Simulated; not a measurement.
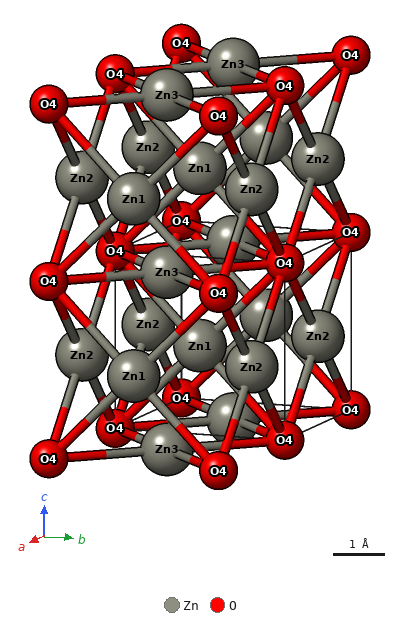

Figure 1. The input geometry (ball-and-stick view of the cell of the calculation, repeated 2 × 1 × 2, seen slightly off an axis; atoms are numbered from 1 in the order of the input).

**Zn3O: single-point calculation**

The run: single-point calculation of Zn3O (P4/mmm, 4 atoms in the cell). Method and program: DFT PBE, scalar-relativistic, plane waves, PAW, no spin polarisation.

The structure was made by swapping elements on the sites of another compound; it need not be a known phase. It belongs to a series of runs on one base structure; here: Cu3Pd type (P4/mmm, No. 123). Figures and captions count atoms from 1; the log counts them from 0 in places.

## The input
```yaml
crystal:
  lattice:
    - [3.6360520056, 0.0, 0.0]
    - [0.0, 3.6360520056, 0.0]
    - [0.0, 0.0, 3.5986784659]
  atoms:
    - { symbol: Zn, position: [0.0, 0.5, 0.5] }
    - { symbol: Zn, position: [0.5, 0.0, 0.5] }
    - { symbol: Zn, position: [0.5, 0.5, 0.0] }
    - { symbol: O, position: [0.0, 0.0, 0.0] }
basis:
  ecutwfc: 420
kpoints:
  mp_grid: { grid: [6, 6, 6] }
hamiltonian:
  xc: pbe
scf:
  occupations: { method: gaussian, width: 0.1 }
  lower_state_search: "off"
output:
  forces: true
  stress: true
  eigenvalues: true
```

Hardware: 1 thread of Intel Xeon @ 2.50GHz (Skylake/Cascade Lake), 192 GiB of memory available, shared host.

Command:
```bash
dft run input.yaml --threads 1 --pin off --max-ram 2560MiB --backend cpu --events-out ev --progress --plain --runs-dir out
```

## What the program printed
```
Engine: dft, x86_64-unknown-linux-gnu
Pseudopotentials: kind: paw
Pseudopotential: Zn, paw, valence charge 12, recommended cutoff 420 eV (normal), Zn.paw
Pseudopotential: O, paw, valence charge 6, recommended cutoff 420 eV (normal), O.paw
Functional definition: PBE
  parameter kappa = 0.804
  parameter beta = 0.06672455060314922
  exchange = pbe_x(kappa = kappa, mu = beta*pi^2/3)
  correlation = pbe_c(beta = beta)
Crystal: 4 atoms, lattice volume = 47.578 Å³
Basis set: ecut = 420 eV, 925 PW (Γ), exchange–correlation on 50×50×50 points (8 copies of the dense FFT grid, shifted against one another)
Bands: 26, of which v1, the nominal top of the filled ones, is band 21 counted from 1 (20 counted from 0)
Symmetry: 16 space group operations
Space group: P4/mmm (ITA 123), of the structure as read, at distance tolerance 3.6e-5 Å
k-points: 40 of 216
Non-local potential: Zn, projectors of the file, l = 0: 2, l = 1: 2, l = 2: 3, l = 3: 1
Non-local potential: O, projectors of the file, l = 0: 2, l = 1: 2, l = 2: 1
PAW form: soft (Blöchl's): semilocal exchange-correlation on the pseudo side does not see the compensation charge
PAW one-centre angular grid: Zn, 590 points (default); XC on 64 Gauss nodes
PAW one-centre angular grid: O, 110 points (default); XC on 64 Gauss nodes
Initial density: superposition of atomic densities (neutral atoms: chi_scale 0, normalization atom), corrected by the library's trained network
Initial wavefunctions: pseudopotential atomic-orbital guess
Functional: x = pbe(κ = 0.804, μ = 0.2195149727645171), c = pbe(β = 0.06672455060314922)
SCF iter   1: F=—  HF=-10521.620753 eV  |F-HF|=—  |Δ(HF+E_count)|=         —  Δρ=4.02e-3  dr2=7.54e-3  ethr=1.77e-3  ⟨swp⟩=5.7  Hψ=4653  notcnv=0
preconditioner: auto → Resta (q_TF=auto, 2.672 Å⁻¹)  ε∞=10.2  [insulator: Δε(μ)=0.159 eV  Ē_g=11.529 eV  σ=0.100 eV  W_gap=0.63  n_scr=18 (ndim 8)  ℏωp=34.9 eV  f_vac=0.000  D(μ)=1.09/eV (n_scr^D=6)  ε∞_Penn≈10.2]
SCF iter   2: F=—  HF=-10521.619936 eV  |F-HF|=—  |Δ(HF+E_count)|=   8.17e-4  Δρ=2.16e-3  dr2=2.58e-3  ethr=1.79e-5  ⟨swp⟩=1.9  Hψ=1663  notcnv=0
SCF iter   3: F=—  HF=-10521.619278 eV  |F-HF|=—  |Δ(HF+E_count)|=   6.58e-4  Δρ=4.72e-4  dr2=1.35e-4  ethr=6.15e-6  ⟨swp⟩=2.0  Hψ=1854  notcnv=0
SCF iter   4: F=—  HF=-10521.619267 eV  |F-HF|=—  |Δ(HF+E_count)|=   1.06e-5  Δρ=3.87e-4  dr2=4.07e-5  ethr=3.23e-7  ⟨swp⟩=2.0  Hψ=1778  notcnv=0
SCF iter   5: F=—  HF=-10521.619157 eV  |F-HF|=—  |Δ(HF+E_count)|=   1.10e-4  Δρ=1.09e-4  dr2=3.68e-6  ethr=9.70e-8  ⟨swp⟩=2.0  Hψ=1794  notcnv=0
SCF iter   6: F=—  HF=-10521.619155 eV  |F-HF|=—  |Δ(HF+E_count)|=   1.66e-6  Δρ=2.73e-5  dr2=3.60e-7  ethr=8.76e-9  ⟨swp⟩=2.0  Hψ=1859  notcnv=0
SCF iter   7: F=-10521.619155 eV  HF=-10521.619155 eV  |F-HF|=1.55e-9  |Δ(HF+E_count)|=   7.65e-8  Δρ=5.40e-6  dr2=7.55e-9  ethr=2.38e-10  ⟨swp⟩=6.2  Hψ=4409  notcnv=0
SCF 1 converged in 7 iterations: F = -10521.619155 eV  dr2 = 7.55e-9
  greatest PAW one-centre occupation: 0.989 electrons in one spin orbital (limit 2), on the Zn atom at site 1 (counted from 0), in its partial waves of l = 2
```

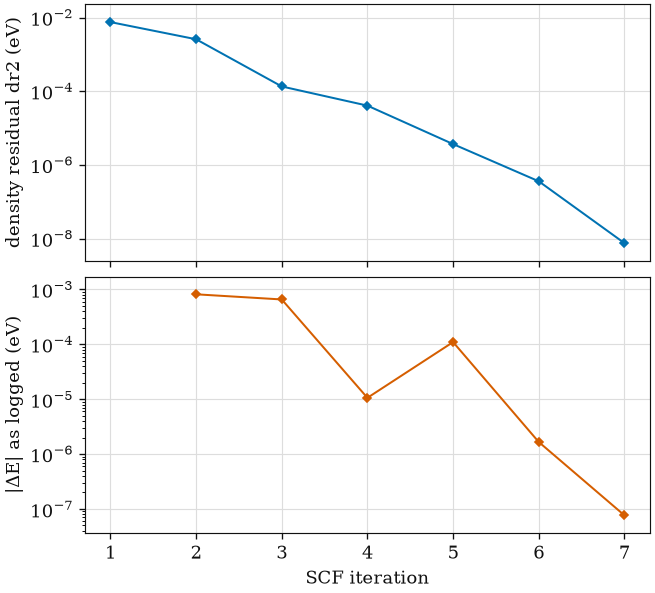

Figure 2. Convergence of the self-consistent field: density residual dr2 and size of the energy change against the SCF iteration. The residual falls at every step.

```
SCF converged after 7 iterations
Free energy (F): -10521.619155 eV
Harris-Foulkes:  -10521.619155 eV  (|F-HF|=1.55e-9)
Internal energy: -10521.613634 eV  (E = F + TS)
E sigma→0 (E₀):  -10521.616395 eV
Entropy (-TS):   -0.005521 eV (-1.380 meV/atom)
Fermi energy:    12.557143 eV
--- Per-component energies (eV) ---
  E_band       = 198.458449
  E_kinetic    = 568.939795
  E_local      = -4641.006814  (includes V_loc(G=0)·N_el)
  E_nonlocal   = 1883.456343
  E_hartree    = 1926.361507
  E_xc         = -488.027915
  E_vxc        = -253.445274  (∫ρ·V_xc dr)
  E_paw        = -5632.921090  (= ΣΔE_a)
  E_vpaw       = -1212.205559  (= ΣTr[D̂ρ^β])
  E_aug_tail   = 0.001199  (compensation charges beyond the density's cutoff)
  E_ewald      = -4138.416660
  E_smearing   = -0.005521  (= −TS)
  E_closure    = -0.000000  (closes the sum)
  Σ components = -10521.619155   (vs F -10521.619155, Δ=0.00e0)
--- Forces (eV/Å), atoms counted from 1 ---
  atom   1  Zn    -0.00000000     0.00000000     0.00000000
  atom   2  Zn    -0.00000000    -0.00000000    -0.00000000
  atom   3  Zn     0.00000000    -0.00000000    -0.00000000
  atom   4  O      0.00000000     0.00000000     0.00000000
  max |Σ_I F_I| component: 8.27e-29 eV/Å
--- Stress (GPa, compression-positive) ---
       14.434861      -0.000000       0.000000
       -0.000000      14.434861      -0.000000
        0.000000      -0.000000      14.221081
  P = ⅓ Tr σ = 14.3636 GPa (143.636 kbar)
--- Band table (eV; the first three rows and the last of 40) ---
  k-point 0: bands = ["-6.3679", "2.1853", "3.5196", "3.5196", "3.5360", "3.7712", "3.8019", "4.6724", "4.6806", "4.6806", "4.7360", "4.9074", "4.9207", "5.1710", "5.2516", "5.2630", "5.2630", "7.8556", "7.8556", "7.9306", "14.7862", "14.7862", "14.9114", "15.3026", "15.5105", "21.4571"]
  k-point 1: bands = ["-6.3038", "2.3141", "3.5641", "3.5813", "3.5813", "3.7621", "3.8668", "4.5789", "4.6111", "4.6111", "4.6445", "4.8428", "4.9093", "5.0873", "5.0873", "5.1131", "5.2517", "7.9438", "8.1455", "8.1455", "12.9773", "14.8611", "14.8611", "15.5215", "17.5553", "21.7257"]
  k-point 2: bands = ["-6.1698", "2.5413", "3.5568", "3.6249", "3.7539", "3.7539", "4.1004", "4.4255", "4.4255", "4.5652", "4.5837", "4.6713", "4.7926", "4.7926", "4.8952", "4.9744", "5.2519", "7.8045", "8.6992", "8.6992", "11.4470", "14.9552", "14.9552", "16.2151", "19.3803", "19.5556"]
  k-point 39: bands = ["-5.8819", "3.3689", "3.3689", "3.3857", "4.1251", "4.1621", "4.1621", "4.2349", "4.6227", "4.6466", "4.6466", "4.8385", "4.8409", "5.1649", "5.1649", "5.1720", "6.6593", "6.6758", "6.6758", "8.3698", "11.4931", "11.4931", "11.4980", "15.8875", "15.8875", "16.0315"]
```

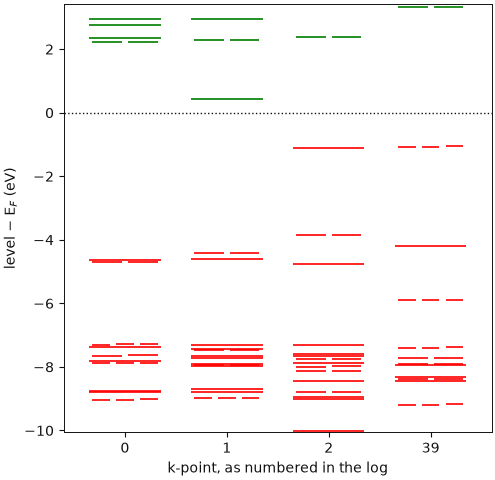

Figure 3. Kohn–Sham levels near the Fermi level (dotted) at the few k-points that the log prints; levels within 0.02 eV of each other stand side by side. The system is metallic on the full mesh.

## Key numbers

| quantity | value |
| --- | --- |
| outcome | converged |
| space group (tolerance 0.01 Å) | P4/mmm (123) |
| electrons treated | 42 |
| free energy | −10521.6192 eV |
| Fermi energy | 12.557 eV |
| gap on the k-point mesh | none (metallic) |
| pressure | 14.36 GPa |
| largest force (length of the vector) | under 0.001 eV/Å |
| wall time | 3.8 s |
| peak memory | 0.38 GiB |

## Remarks

The cell is under a pressure of 14.4 GPa at this level, so it is not at its equilibrium volume.
